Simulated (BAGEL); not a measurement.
**C2HF2O (SMILES O=[C]C(F)F) at UHF/6-311+G(d,p) (density fitting with qzvpp-jkfit)**

What is the vertical ionisation energy of C2HF2O at UHF/6-311+G** (density fitting with qzvpp-jkfit)? 

The calculation is run with BAGEL 1.2.2.

4 further runs of the same task are left out: 2 that didn't finish, 2 set aside as unsound or not needed. Runs told in other sessions of the task aren't counted.

## (1) The molecule

C2HF2O: 6 atoms, total charge 0, spin state doublet. SMILES: `O=[C]C(F)F`. Geometry: relaxed at GFN2-xTB. This is one conformer, not always the lowest.

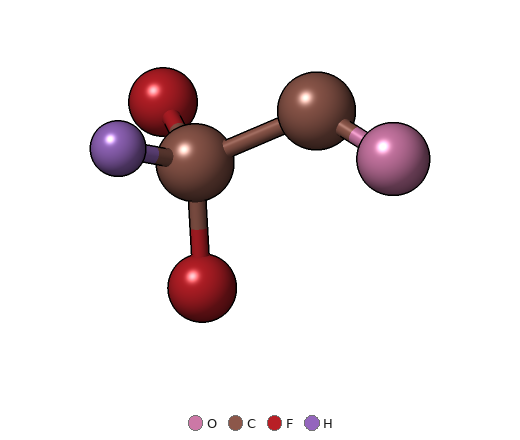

The structure, seen from a chosen angle (oxygen pink, carbon brown, fluorine red, hydrogen purple).

## (2) A single-point energy at UHF/6-311+G(d,p) (density fitting with qzvpp-jkfit)

Input file input.json:

```json
{ "bagel" : [

{
  "title" : "molecule",
  "basis" : "6-311+gss.json",
  "df_basis" : "qzvpp-jkfit",
  "angstrom" : true,
  "geometry" : [
    { "atom" : "O", "xyz" : [    0.874420,   -1.726950,    0.579190 ] },
    { "atom" : "C", "xyz" : [    0.910850,   -0.610640,    0.202210 ] },
    { "atom" : "C", "xyz" : [   -0.196900,    0.371530,   -0.083060 ] },
    { "atom" : "F", "xyz" : [   -1.316320,   -0.218130,   -0.568970 ] },
    { "atom" : "F", "xyz" : [    0.178190,    1.291610,   -0.988950 ] },
    { "atom" : "H", "xyz" : [   -0.450240,    0.892590,    0.859590 ] }
  ]
},
{ "title" : "uhf", "nopen" : 1 },
{ "title" : "print", "file" : "orbitals.molden", "orbitals" : true }

]}
```

The basis set 6-311+G** is read from a file made from the Basis Set Exchange's data (not shown).

On the command line:

```
$ BAGEL_NUM_THREADS=1 BAGEL input.json > input.out
```

Output:

```text
* using 1 threads per process

  ===============================================================
  ===============================================================

  *** Geometry ***

  { "atom" : "O", "xyz" : [      1.652414,     -3.263463,      1.094510 ] },
  { "atom" : "C", "xyz" : [      1.721257,     -1.153942,      0.382122 ] },
  { "atom" : "C", "xyz" : [     -0.372087,      0.702090,     -0.156961 ] },
  { "atom" : "F", "xyz" : [     -2.487484,     -0.412206,     -1.075197 ] },
  { "atom" : "F", "xyz" : [      0.336730,      2.440789,     -1.868845 ] },
  { "atom" : "H", "xyz" : [     -0.850830,      1.686751,      1.624390 ] },

  Number of auxiliary basis functions:      399

  Since a DF basis is specified, we compute 2- and 3-index integrals:
    o Being stored without compression. Storage requirement is 0.043 GB

  Number of basis functions:      116
  Number of electrons      :       39

    * METHOD: MOLECULE                             0.17

  *** Open-shell HF ***

  === Nuclear Repulsion ===
   165.4371985482

      * DIIS with orbital gradients will be used.

  === UHF iteration (6-311+gss.json) ===
      0       -349.68471250          0.06068913           0.11
      1       -349.86695481          0.05027219           0.12
      2       -349.95220280          0.03961945           0.11
      3       -350.09067380          0.00252258           0.12
      4       -350.09200535          0.00135974           0.13
      5       -350.09254664          0.00040414           0.12
      6       -350.09276342          0.00022830           0.12
      7       -350.09287173          0.00014092           0.12
      8       -350.09293357          0.00009720           0.12
      9       -350.09297921          0.00005579           0.11
[... 24 lines of this table left out ...]
     34       -350.09302298          0.00000005           0.12
     35       -350.09302298          0.00000003           0.12
     36       -350.09302298          0.00000001           0.12
     37       -350.09302298          0.00000001           0.12
    * SCF iteration converged.

    * S^2 (UHF) is 0.7675

    * Permanent dipole moment:
           (   -0.011644,    -0.636040,    -0.510976) a.u.

    * METHOD: UHF                                  4.59

    * METHOD: PRINT                                0.03

  ===============================================================
```

Run time: 5.1 s. Hardware: 1 thread of Arm Neoverse V2, shared host; peak memory 0.13 GiB.

## (3) The singlet cation at the same level

Input file hf.json:

```json
{ "bagel": [

{
  "title": "molecule",
  "basis": "6-311+gss.json",
  "df_basis": "qzvpp-jkfit",
  "angstrom": true,
  "geometry": [
    { "atom": "O", "xyz": [    0.874420,   -1.726950,    0.579190 ] },
    { "atom": "C", "xyz": [    0.910850,   -0.610640,    0.202210 ] },
    { "atom": "C", "xyz": [   -0.196900,    0.371530,   -0.083060 ] },
    { "atom": "F", "xyz": [   -1.316320,   -0.218130,   -0.568970 ] },
    { "atom": "F", "xyz": [    0.178190,    1.291610,   -0.988950 ] },
    { "atom": "H", "xyz": [   -0.450240,    0.892590,    0.859590 ] }
  ]
},
{
  "title": "hf",
  "charge": 1
},
{
  "title": "print",
  "file": "orbitals.molden",
  "orbitals": true
}

]}
```

The basis set 6-311+G** is read from a file made from the Basis Set Exchange's data (not shown).

On the command line:

```
$ BAGEL_NUM_THREADS=1 BAGEL hf.json > hf.out
```

Output:

```text
* using 1 threads per process

  ===============================================================
  ===============================================================

  *** Geometry ***

  { "atom" : "O", "xyz" : [      1.652414,     -3.263463,      1.094510 ] },
  { "atom" : "C", "xyz" : [      1.721257,     -1.153942,      0.382122 ] },
  { "atom" : "C", "xyz" : [     -0.372087,      0.702090,     -0.156961 ] },
  { "atom" : "F", "xyz" : [     -2.487484,     -0.412206,     -1.075197 ] },
  { "atom" : "F", "xyz" : [      0.336730,      2.440789,     -1.868845 ] },
  { "atom" : "H", "xyz" : [     -0.850830,      1.686751,      1.624390 ] },

  Number of auxiliary basis functions:      399

  Since a DF basis is specified, we compute 2- and 3-index integrals:
    o Being stored without compression. Storage requirement is 0.043 GB

  Number of basis functions:      116
  Number of electrons      :       39

    * METHOD: MOLECULE                             0.17

  *** RHF ***

  === Nuclear Repulsion ===
   165.4371985482

      * DIIS with orbital gradients will be used.

  === RHF iteration (6-311+gss.json) ===
      0       -349.29280996          0.03345570           0.06
      1       -349.35338441          0.03419435           0.06
      2       -349.72282806          0.00454698           0.06
      3       -349.73019302          0.00199648           0.06
      4       -349.73213525          0.00033472           0.06
      5       -349.73227641          0.00015457           0.06
      6       -349.73231313          0.00008679           0.06
      7       -349.73232608          0.00004605           0.06
      8       -349.73233016          0.00002504           0.06
      9       -349.73233121          0.00001368           0.06
     10       -349.73233149          0.00000777           0.08
     11       -349.73233152          0.00000196           0.06
     12       -349.73233152          0.00000064           0.06
     13       -349.73233152          0.00000033           0.06
     14       -349.73233152          0.00000016           0.06
     15       -349.73233152          0.00000007           0.06
     16       -349.73233152          0.00000005           0.06
     17       -349.73233152          0.00000003           0.06
     18       -349.73233152          0.00000001           0.06
     19       -349.73233152          0.00000001           0.06
    * SCF iteration converged.

    * Permanent dipole moment:
           (   -1.166598,     0.244023,    -1.238512) a.u.

    * METHOD: HF                                   1.33

    * METHOD: PRINT                                0.03

  ===============================================================
```

Wall time 1.8 s (1 thread of Arm Neoverse V2, shared host); peak memory 0.12 GiB.

## (4) Outcome

Level: UHF/6-311+G** (density fitting with qzvpp-jkfit).

```
                                          quantity          value
                      doublet C2HF2O: total energy  -350.09302 Eh
                     doublet C2HF2O: dipole moment         2.07 D
                              doublet C2HF2O: ⟨S²⟩          0.767
                      singlet cation: total energy  -349.73233 Eh
                       singlet cation: HOMO energy      -22.87 eV
                       singlet cation: LUMO energy       -8.37 eV
                     singlet cation: HOMO–LUMO gap       14.51 eV
vertical ionisation energy (to the singlet cation)       9.815 eV
```

**Reading.** The vertical ionisation energy comes to 9.81 eV (947 kJ/mol).
